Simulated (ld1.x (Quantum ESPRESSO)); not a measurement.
# Pb, PAW: a sweep of the rcutus of the s waves

One potential is built and tested. Then the rcutus of the s waves is changed, to learn what it costs or gains.

Method: ld1.x (Quantum ESPRESSO) 7.5, PBE, scalar-relativistic.

### 1 The atom and the settings

The settings as typed:

- element: lead (Pb, Z = 82)
- type: PAW
- frozen core: [Xe] 4f14
- valence charge: 14
- reference configuration: 5d10 6s2 6p2
- partial waves: 6s (bound): rcut 1.40, rcutus 1.90 bohr; 6s channel at 2.65 Ry: rcut 1.40, rcutus 1.90 bohr; 6p (bound): rcut 1.95, rcutus 2.60 bohr; 6p channel at 0.9 Ry: rcut 1.95, rcutus 2.60 bohr; 5d (bound): rcut 1.70, rcutus 2.20 bohr; 5d channel at -1.05 Ry: rcut 1.70, rcutus 2.20 bohr
- local potential: all-electron potential smoothed inside 2.10 bohr (lloc = -1)
- core correction: Bessel-smoothed model core inside 1.10 bohr
- augmentation charge: BG, radius 1.25 bohr

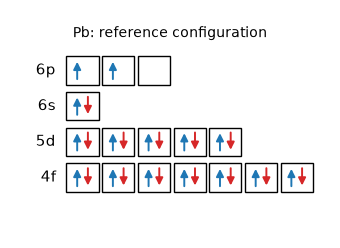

The outer shells as boxes. The arrows follow Hund's rule for the drawing; the calculation itself is spin-unpolarised.

The nodes and maxima of the atom's own shells, from an earlier all-electron run, set the scale for the radii.

All-electron outer shells of the reference configuration (PBE, scalar-relativistic, ld1.x):

```json
{"shell": "4f", "level (eV)": "-132.89", "outermost node (bohr)": "–", "outermost maximum (bohr)": "0.35"}
{"shell": "5p", "level (eV)": "-85.83", "outermost node (bohr)": "0.49", "outermost maximum (bohr)": "0.88"}
{"shell": "5d", "level (eV)": "-21.18", "outermost node (bohr)": "0.52", "outermost maximum (bohr)": "1.07"}
{"shell": "6s", "level (eV)": "-12.04", "outermost node (bohr)": "1.01", "outermost maximum (bohr)": "1.95"}
{"shell": "6p", "level (eV)": "-3.50", "outermost node (bohr)": "1.18", "outermost maximum (bohr)": "2.67"}
```

### 2 The first potential

Pb.in

```
 &input
   title='Pb', zed=82., rel=1, dft='PBE', iswitch=3,
   config='[Xe] 4f14 5d10 6s2 6p2',
   nld=3, rlderiv=2.85, eminld=-4.0, emaxld=5.0, deld=0.02
 /
 &inputp
   pseudotype=3, lpaw=.true., tm=.true., lloc=-1, rcloc=2.10,
   nlcc=.true., new_core_ps=.true., rcore=1.10,
   which_augfun='BG', rmatch_augfun=1.25,
   file_pseudopw='Pb.UPF', file_wfcaegen='ae.wfc', file_wfcncgen='nc.wfc', file_beta='beta', file_chi='chi', file_wfcusgen='us.wfc'
 /
6
6S  1  0   2.00   0.00  1.40  1.90  0.0
6S  1  0   0.00   2.65  1.40  1.90  0.0
6P  2  1   2.00   0.00  1.95  2.60  0.0
6P  2  1   0.00   0.90  1.95  2.60  0.0
5D  3  2  10.00   0.00  1.70  2.20  0.0
5D  3  2   0.00  -1.05  1.70  2.20  0.0
 &test
   configts(1)='5d10 6s2 6p2'
 /
```

Command:

```sh
ld1.x < Pb.in > Pb.out
```

The output, Pb.out (without the banner and most projector matrices):

```text
     Program LD1 v.7.5
     --------------------------- All-electron run ----------------------------

     Pb
     scalar relativistic calculation

     atomic number is 82.00
     dft =PBE   lsd =0 sic =0 latt =0  beta=0.20 tr2=1.0E-14
     Exchange-correlation= PBE
                           (   1   4   3   4   0   0   0)
     mesh =1281 r(mesh) =  98.81810 a.u. xmin = -7.00 dx = 0.01250
     1 Ry =  13.60569312 eV, c = 137.03599908

     n l     nl                  e(Ry)          e(Ha)          e(eV)
     1 0     1S 1( 2.00)     -6478.0679     -3239.0339    -88138.6038
     2 0     2S 1( 2.00)     -1158.6573      -579.3286    -15764.3356
     2 1     2P 1( 6.00)      -993.6451      -496.8225    -13519.2297
     3 0     3S 1( 2.00)      -278.1385      -139.0693     -3784.2672
     3 1     3P 1( 6.00)      -230.8358      -115.4179     -3140.6813
     4 0     4S 1( 2.00)       -62.9731       -31.4865      -856.7923
     4 1     4P 1( 6.00)       -47.4752       -23.7376      -645.9325
     3 2     3D 1(10.00)      -182.6494       -91.3247     -2485.0723
     5 0     5S 1( 2.00)       -10.5956        -5.2978      -144.1611
     5 1     5P 1( 6.00)        -6.3087        -3.1544       -85.8346
     4 2     4D 1(10.00)       -29.5533       -14.7766      -402.0927
     4 3     4F 1(14.00)        -9.7674        -4.8837      -132.8923
     5 2     5D 1(10.00)        -1.5565        -0.7782       -21.1771
     6 0     6S 1( 2.00)        -0.8849        -0.4425       -12.0398
     6 1     6P 1( 2.00)        -0.2571        -0.1285        -3.4974

     final scf error:  3.7E-15 reached in  31 iterations

     Etot =  -41763.824751 Ry,  -20881.912375 Ha, -568225.783204 eV

     Ekin =   47222.243069 Ry,   23611.121535 Ha,  642491.347777 eV
     Encl = -104292.783425 Ry,  -52146.391713 Ha,-1418975.606225 eV
     Eh   =   16079.498780 Ry,    8039.749390 Ha,  218772.725967 eV
     Exc  =    -772.783175 Ry,    -386.391587 Ha,  -10514.250723 eV

     normalization and overlap integrals

     s(1S/1S) =  1.000000  <r> =   0.0160  <r2> =    0.0004  r(max) =   0.0099
     s(2S/2S) =  1.000000  <r> =   0.0676  <r2> =    0.0054  r(max) =   0.0575
     s(2P/2P) =  1.000000  <r> =   0.0614  <r2> =    0.0046  r(max) =   0.0476
     s(3S/3S) =  1.000000  <r> =   0.1745  <r2> =    0.0348  r(max) =   0.1601
     s(3P/3P) =  1.000000  <r> =   0.1765  <r2> =    0.0361  r(max) =   0.1622
     s(4S/4S) =  1.000000  <r> =   0.3842  <r2> =    0.1665  r(max) =   0.3609
     s(4P/4P) =  1.000000  <r> =   0.4100  <r2> =    0.1909  r(max) =   0.3842
     s(3D/3D) =  1.000000  <r> =   0.1599  <r2> =    0.0299  r(max) =   0.1311
     s(5S/5S) =  1.000000  <r> =   0.8534  <r2> =    0.8160  r(max) =   0.7932
     s(5P/5P) =  1.000000  <r> =   0.9771  <r2> =    1.0769  r(max) =   0.8766
     s(4D/4D) =  1.000000  <r> =   0.4310  <r2> =    0.2143  r(max) =   0.3890
     s(4F/4F) =  1.000000  <r> =   0.4539  <r2> =    0.2467  r(max) =   0.3520
     s(5D/5D) =  1.000000  <r> =   1.3050  <r2> =    1.9863  r(max) =   1.0707
     s(6S/6S) =  1.000000  <r> =   2.3105  <r2> =    6.0709  r(max) =   1.9509
     s(6P/6P) =  1.000000  <r> =   3.3779  <r2> =   13.3649  r(max) =   2.6665

     ------------------------ End of All-electron run ------------------------

     --------------------- Generating PAW atomic setup --------------------

      Generating local potential from pseudized AE potential:
      Matching radius rcloc =   2.1000

      Local pseudo, rcloc= 2.103 Estimated cut-off energy=     5.68 Ry

      Computing core charge for nlcc:

       r > 1.11 : true rho core
      Core charge pseudized with two Bessel functions
      Integrated core pseudo-charge :  17.24
      Wfc-us  6S rcutus= 1.903  Estimated cut-off energy=    12.09 Ry
      Wfc-us  6S rcutus= 1.903  Estimated cut-off energy=    17.83 Ry
      Wfc-us  6P rcutus= 2.568  Estimated cut-off energy=    11.27 Ry
      Wfc-us  6P rcutus= 2.568  Estimated cut-off energy=    13.52 Ry
      Wfc-us  5D rcutus= 2.211  Estimated cut-off energy=    24.87 Ry
      Wfc-us  5D rcutus= 2.211  Estimated cut-off energy=    36.15 Ry

     Required augmentation: BG   radius:    1.250000
     Message from routine us2paw:
     WARNING: using Bloechl style augmentation functions is not a good idea, as analytical overlap are not implemented in pwscf: use BESSEL or GAUSS instead.
     Message from routine us2paw:
     WARNING: using Bloechl style augmentation functions is not a good idea, as analytical overlap are not implemented in pwscf: use BESSEL or GAUSS instead.
     Message from routine us2paw:
     WARNING: using Bloechl style augmentation functions is not a good idea, as analytical overlap are not implemented in pwscf: use BESSEL or GAUSS instead.
     Message from routine us2paw:
     WARNING: using Bloechl style augmentation functions is not a good idea, as analytical overlap are not implemented in pwscf: use BESSEL or GAUSS instead.
     [... 1 repeated line left out ...]
     WARNING: using Bloechl style augmentation functions is not a good idea, as analytical overlap are not implemented in pwscf: use BESSEL or GAUSS instead.
     [... 1 repeated line left out ...]
     WARNING: using Bloechl style augmentation functions is not a good idea, as analytical overlap are not implemented in pwscf: use BESSEL or GAUSS instead.
     [... 1 repeated line left out ...]
     WARNING: using Bloechl style augmentation functions is not a good idea, as analytical overlap are not implemented in pwscf: use BESSEL or GAUSS instead.
     [... 1 repeated line left out ...]
     WARNING: using Bloechl style augmentation functions is not a good idea, as analytical overlap are not implemented in pwscf: use BESSEL or GAUSS instead.
     [... 1 repeated line left out ...]
     WARNING: using Bloechl style augmentation functions is not a good idea, as analytical overlap are not implemented in pwscf: use BESSEL or GAUSS instead.
     [... 1 repeated line left out ...]
     WARNING: using Bloechl style augmentation functions is not a good idea, as analytical overlap are not implemented in pwscf: use BESSEL or GAUSS instead.
     [... 1 repeated line left out ...]
     WARNING: using Bloechl style augmentation functions is not a good idea, as analytical overlap are not implemented in pwscf: use BESSEL or GAUSS instead.
     [... 1 repeated line left out ...]
     WARNING: using Bloechl style augmentation functions is not a good idea, as analytical overlap are not implemented in pwscf: use BESSEL or GAUSS instead.
     [... 1 repeated line left out ...]
     WARNING: using Bloechl style augmentation functions is not a good idea, as analytical overlap are not implemented in pwscf: use BESSEL or GAUSS instead.
     [... 1 repeated line left out ...]
     WARNING: using Bloechl style augmentation functions is not a good idea, as analytical overlap are not implemented in pwscf: use BESSEL or GAUSS instead.
     [... 1 repeated line left out ...]
     WARNING: using Bloechl style augmentation functions is not a good idea, as analytical overlap are not implemented in pwscf: use BESSEL or GAUSS instead.
     [... 1 repeated line left out ...]
     WARNING: using Bloechl style augmentation functions is not a good idea, as analytical overlap are not implemented in pwscf: use BESSEL or GAUSS instead.
     [... 1 repeated line left out ...]
     WARNING: using Bloechl style augmentation functions is not a good idea, as analytical overlap are not implemented in pwscf: use BESSEL or GAUSS instead.
     [... 1 repeated line left out ...]
     WARNING: using Bloechl style augmentation functions is not a good idea, as analytical overlap are not implemented in pwscf: use BESSEL or GAUSS instead.
     [... 1 repeated line left out ...]
     WARNING: using Bloechl style augmentation functions is not a good idea, as analytical overlap are not implemented in pwscf: use BESSEL or GAUSS instead.
     [... 1 repeated line left out ...]
     WARNING: using Bloechl style augmentation functions is not a good idea, as analytical overlap are not implemented in pwscf: use BESSEL or GAUSS instead.
     [... 1 repeated line left out ...]
     WARNING: using Bloechl style augmentation functions is not a good idea, as analytical overlap are not implemented in pwscf: use BESSEL or GAUSS instead.
     [... 1 repeated line left out ...]
     WARNING: using Bloechl style augmentation functions is not a good idea, as analytical overlap are not implemented in pwscf: use BESSEL or GAUSS instead.
     [... 1 repeated line left out ...]
     WARNING: using Bloechl style augmentation functions is not a good idea, as analytical overlap are not implemented in pwscf: use BESSEL or GAUSS instead.
     [... 1 repeated line left out ...]
     WARNING: using Bloechl style augmentation functions is not a good idea, as analytical overlap are not implemented in pwscf: use BESSEL or GAUSS instead.
     [... 1 repeated line left out ...]
     WARNING: using Bloechl style augmentation functions is not a good idea, as analytical overlap are not implemented in pwscf: use BESSEL or GAUSS instead.
     [... 1 repeated line left out ...]
     WARNING: using Bloechl style augmentation functions is not a good idea, as analytical overlap are not implemented in pwscf: use BESSEL or GAUSS instead.
     Gaussians generated with zeta:    19.802500

     Estimated PAW energy = -870.296247 Ryd

     The PAW screened D coefficients
     1.02372     1.16273     0.00000     0.00000     0.00000     0.00000
     1.16273     1.33952     0.00000     0.00000     0.00000     0.00000
     0.00000     0.00000     0.48284     0.54366     0.00000     0.00000
     0.00000     0.00000     0.54366     0.61882     0.00000     0.00000
     0.00000     0.00000     0.00000     0.00000    -1.76151    -0.94768
     0.00000     0.00000     0.00000     0.00000    -0.94768    -0.58150

     The PAW descreened D coefficients (US)
    -0.26643    -0.54976     0.00000     0.00000     0.00000     0.00000
    -0.54976    -0.81220     0.00000     0.00000     0.00000     0.00000
     0.00000     0.00000    -1.39384    -1.64041     0.00000     0.00000
     0.00000     0.00000    -1.64041    -1.92888     0.00000     0.00000
     0.00000     0.00000     0.00000     0.00000    14.14570     6.72547
     0.00000     0.00000     0.00000     0.00000     6.72547     2.90517

     ------------------- End of pseudopotential generation -------------------

     [... the all-electron block is printed once more ...]


     Computing logarithmic derivative in   2.85637
     Computing logarithmic derivative in   2.85637
     Computing the partial wave expansion
     R is outside the sphere for l=    0 j= 0.00
     R is outside the sphere for l=    0 j= 0.00
     R is outside the sphere for l=    1 j= 0.00
     R is outside the sphere for l=    1 j= 0.00
     R is outside the sphere for l=    2 j= 0.00
     R is outside the sphere for l=    2 j= 0.00

     ---------------------- Testing the pseudopotential ----------------------

     Pb
     scalar relativistic calculation

     atomic number is 82.00   valence charge is 14.00
     dft = SLA  PW   PBX  PBC   lsd =0 sic =0 latt =0  beta=0.20 tr2=1.0E-14
     mesh =1281 r(mesh) =  98.81810 xmin = -7.00 dx = 0.01250

     n l     nl             e AE (Ry)        e PS (Ry)    De AE-PS (Ry)
     3 2     5D   1(10.00)       -1.55649       -1.55649        0.00000
     1 0     6S   1( 2.00)       -0.88491       -0.88492        0.00000
     2 1     6P   1( 2.00)       -0.25706       -0.25706        0.00000

     eps = 5.4E-17  iter =  4

     Etot =  -41763.824751 Ry,  -20881.912375 Ha, -568225.783204 eV
     Etotps =  -870.296257 Ry,    -435.148129 Ha,  -11840.983803 eV

     Ekin =     259.842609 Ry,     129.921305 Ha,    3535.338801 eV
     Encl =    -464.239982 Ry,    -232.119991 Ha,   -6316.306737 eV
     Ehrt =     106.884288 Ry,      53.442144 Ha,    1454.234819 eV
     Ecxc =    -772.783172 Ry,    -386.391586 Ha,  -10514.250686 eV
     (Ecc =     -40.262386 Ry,     -20.131193 Ha,    -547.797670 eV)

     ---------------------- End of pseudopotential test ----------------------
```

Run time: 3.8 s. Hardware: 1 thread, shared host. (Generation and the later configuration tests together.)

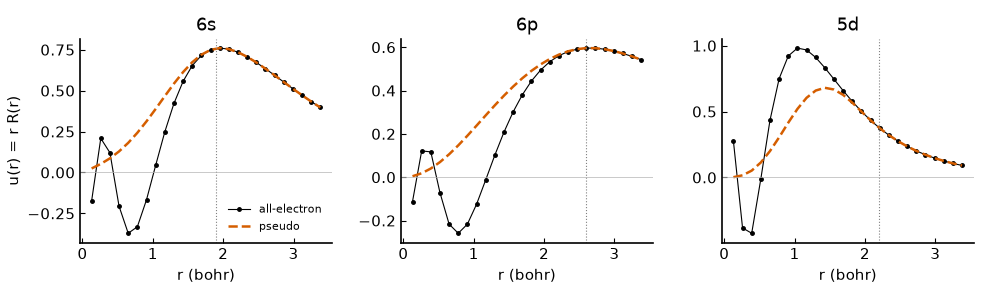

All-electron and pseudo partial waves (6s, 6p, 5d), with the matching radii dotted. The curves join 26 sampled radii, too few to resolve the innermost nodes.

### 3 Testing the new file in other configurations

Pb.test.in

```
 &input
   title='Pb', zed=82., rel=1, dft='PBE', iswitch=2,
   config='[Xe] 4f14 5d10 6s2 6p2'
 /
 &test
   file_pseudo='Pb.UPF', nconf=8,
   configts(1)='5d10 6s2 6p2',
   configts(2)='5d10 6s2 6p1',
   configts(3)='5d10 6s2 6p0',
   configts(4)='5d10 6s1 6p0',
   configts(5)='5d9 6s2 6p3',
   configts(6)='5d10 6s0 6p4',
   configts(7)='5d10 6s2 6p2.3',
   configts(8)='5d10 6s1 6p2'
 /
```

Command:

```sh
ld1.x < Pb.test.in > Pb.test.out
```

Pb.test.out, the pseudopotential blocks:

```text
     ---------------------- Testing the pseudopotential ----------------------

     Pb
     scalar relativistic calculation

     atomic number is 82.00   valence charge is 14.00
     dft =SLA  PW   PBX  PBC   lsd =0 sic =0 latt =0  beta=0.20 tr2=1.0E-14
     mesh =1281 r(mesh) =  98.81810 xmin = -7.00 dx = 0.01250

     n l     nl             e AE (Ry)        e PS (Ry)    De AE-PS (Ry)
     3 2     5D   1(10.00)       -1.55649       -1.55649        0.00000
     1 0     6S   1( 2.00)       -0.88491       -0.88492        0.00000
     2 1     6P   1( 2.00)       -0.25706       -0.25706        0.00000

     eps = 5.4E-17  iter =  4

     Etot =  -41763.824751 Ry,  -20881.912375 Ha, -568225.783202 eV
     Etotps =  -870.296257 Ry,    -435.148129 Ha,  -11840.983803 eV

     Ekin =     259.842609 Ry,     129.921305 Ha,    3535.338801 eV
     Encl =    -464.239982 Ry,    -232.119991 Ha,   -6316.306737 eV
     Ehrt =     106.884288 Ry,      53.442144 Ha,    1454.234819 eV
     Ecxc =    -772.783172 Ry,    -386.391586 Ha,  -10514.250686 eV
     (Ecc =     -40.262386 Ry,     -20.131193 Ha,    -547.797670 eV)

     ---------------------- End of pseudopotential test ----------------------

     ---------------------- Testing the pseudopotential ----------------------

     Pb
     [...]
     n l     nl             e AE (Ry)        e PS (Ry)    De AE-PS (Ry)
     3 2     5D   1(10.00)       -2.12059       -2.12167        0.00107
     1 0     6S   1( 2.00)       -1.41319       -1.41312       -0.00007
     2 1     6P   1( 1.00)       -0.72442       -0.72427       -0.00015

     eps = 5.3E-15  iter =  9

     Etot =  -41763.341467 Ry,  -20881.670733 Ha, -568219.207784 eV
     Etotps =  -869.812810 Ry,    -434.906405 Ha,  -11834.406165 eV
     dEtot_ae =       0.483284 Ry
     dEtot_ps =       0.483448 Ry,   Delta E=      -0.000163 Ry

     [...]
     ---------------------- End of pseudopotential test ----------------------

     ---------------------- Testing the pseudopotential ----------------------

     Pb
     [...]
     n l     nl             e AE (Ry)        e PS (Ry)    De AE-PS (Ry)
     3 2     5D   1(10.00)       -2.78165       -2.78457        0.00293
     1 0     6S   1( 2.00)       -2.01698       -2.01671       -0.00027
     2 1     6P   1( 0.00)       -1.26226       -1.26161       -0.00065

     eps = 4.7E-16  iter =  9

     Etot =  -41762.353306 Ry,  -20881.176653 Ha, -568205.763176 eV
     Etotps =  -868.824530 Ry,    -434.412265 Ha,  -11820.959937 eV
     dEtot_ae =       1.471445 Ry
     dEtot_ps =       1.471727 Ry,   Delta E=      -0.000282 Ry

     [...]
     ---------------------- End of pseudopotential test ----------------------

     ---------------------- Testing the pseudopotential ----------------------

     Pb
     [...]
     n l     nl             e AE (Ry)        e PS (Ry)    De AE-PS (Ry)
     3 2     5D   1(10.00)       -3.63340       -3.63941        0.00600  !
     1 0     6S   1( 1.00)       -2.75538       -2.75591        0.00053
     2 1     6P   1( 0.00)       -1.91770       -1.91705       -0.00066

     eps = 5.1E-15  iter =  9

     Etot =  -41759.971226 Ry,  -20879.985613 Ha, -568173.353323 eV
     Etotps =  -866.441536 Ry,    -433.220768 Ha,  -11788.537651 eV
     dEtot_ae =       3.853525 Ry
     dEtot_ps =       3.854721 Ry,   Delta E=      -0.001196 Ry

     [...]
     ---------------------- End of pseudopotential test ----------------------

     ---------------------- Testing the pseudopotential ----------------------

     Pb
     [...]
     n l     nl             e AE (Ry)        e PS (Ry)    De AE-PS (Ry)
     3 2     5D   1( 9.00)       -1.87524       -1.81954       -0.05570  !
     1 0     6S   1( 2.00)       -1.03271       -1.03391        0.00120
     2 1     6P   1( 3.00)       -0.33386       -0.33603        0.00218

     eps = 1.6E-15  iter = 23

     Etot =  -41762.404379 Ry,  -20881.202189 Ha, -568206.458058 eV
     Etotps =  -868.890364 Ry,    -434.445182 Ha,  -11821.855650 eV
     dEtot_ae =       1.420372 Ry
     dEtot_ps =       1.405893 Ry,   Delta E=       0.014479 Ry

     [...]
     ---------------------- End of pseudopotential test ----------------------

     ---------------------- Testing the pseudopotential ----------------------

     Pb
     [...]
     n l     nl             e AE (Ry)        e PS (Ry)    De AE-PS (Ry)
     3 2     5D   1(10.00)       -1.79689       -1.79612       -0.00076
     1 0     6S   1( 0.00)       -1.03930       -1.03945        0.00015
     2 1     6P   1( 4.00)       -0.35807       -0.35813        0.00006

     eps = 6.8E-15  iter = 18

     Etot =  -41762.513921 Ry,  -20881.256960 Ha, -568207.948447 eV
     Etotps =  -868.985033 Ry,    -434.492516 Ha,  -11823.143683 eV
     dEtot_ae =       1.310830 Ry
     dEtot_ps =       1.311225 Ry,   Delta E=      -0.000394 Ry

     [...]
     ---------------------- End of pseudopotential test ----------------------

     ---------------------- Testing the pseudopotential ----------------------

     Pb
     [...]
     n l     nl             e AE (Ry)        e PS (Ry)    De AE-PS (Ry)
     3 2     5D   1(10.00)       -1.41419       -1.41403       -0.00015
     1 0     6S   1( 2.00)       -0.74856       -0.74857        0.00001
     2 1     6P   1( 2.30)       -0.13670       -0.13670        0.00001

     eps = 7.9E-15  iter = 11

     Etot =  -41763.883499 Ry,  -20881.941749 Ha, -568226.582509 eV
     Etotps =  -870.355031 Ry,    -435.177516 Ha,  -11841.783463 eV
     dEtot_ae =      -0.058748 Ry
     dEtot_ps =      -0.058774 Ry,   Delta E=       0.000026 Ry

     [...]
     ---------------------- End of pseudopotential test ----------------------

     ---------------------- Testing the pseudopotential ----------------------

     Pb
     [...]
     n l     nl             e AE (Ry)        e PS (Ry)    De AE-PS (Ry)
     3 2     5D   1(10.00)       -2.24735       -2.24823        0.00087
     1 0     6S   1( 1.00)       -1.49779       -1.49794        0.00015
     2 1     6P   1( 2.00)       -0.78619       -0.78619        0.00000

     eps = 9.5E-15  iter = 16

     Etot =  -41762.641217 Ry,  -20881.320608 Ha, -568209.680404 eV
     Etotps =  -869.112292 Ry,    -434.556146 Ha,  -11824.875132 eV
     dEtot_ae =       1.183534 Ry
     dEtot_ps =       1.183966 Ry,   Delta E=      -0.000432 Ry

     [...]
     ---------------------- End of pseudopotential test ----------------------
```

The tests as a table, with energies relative to 5d10 6s2 6p2. The frozen-core shift comes from a second all-electron run, not shown, with the core orbitals held at their reference shape; it is that run's ΔE less the relaxed one.

```csv
valence configuration,charge,ΔE all-electron (eV),error AE − PS (meV),frozen-core shift (meV)
5d10 6s2 6p1,+1,6.575,-2.2,+2.8
5d10 6s2 6p0,+2,20.020,-3.8,+9.3
5d10 6s1 6p0,+3,52.430,-16,+26
5d9 6s2 6p3,0,19.325,+197,+59
5d10 6s0 6p4,0,17.835,-5.4,+5.7
5d10 6s2 6p2.3,-0.3,-0.799,+0.4,-0.3
5d10 6s1 6p2,+1,16.103,-5.9,+5.1
```

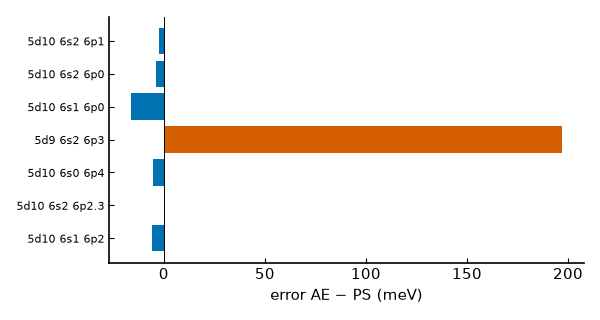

Error of the potential in each test configuration.

(Continued in part 2 of 3.)
